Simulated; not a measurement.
```xyz
6
charge 0, multiplicity 1
O    -0.4420   -0.3653   -1.5897
H     0.4323   -0.5641   -1.9330
H    -0.6171    0.5409   -1.8545
Se    0.6357    0.5110    2.0840
H    -0.4298   -0.4916    2.0908
H     0.6948    0.5388    3.5521
```

Geometry: a pair of rigid molecules at a changed separation.

Work out the structure from the coordinates.

Formula H4OSe. Its SMILES string is `O.[SeH2]`. Judged by distances it falls into 2 fragments: H2O, H2Se. It has no ring. Coordination: 1 O bent; 1 Se bent.

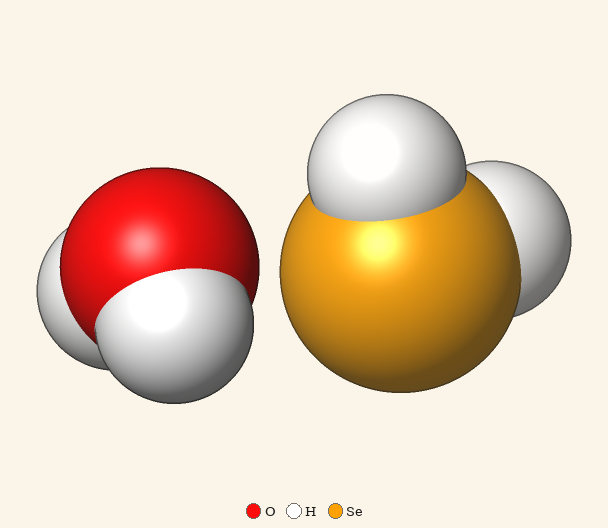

(Drawn from a calculation with the program.)

The PBE-D4/def2-TZVPPD run behind this (6 atoms in its input) took 1.6 s of wall time on 2 threads of Arm Neoverse V1. The host was shared, so the time is rough. The program was a development build.
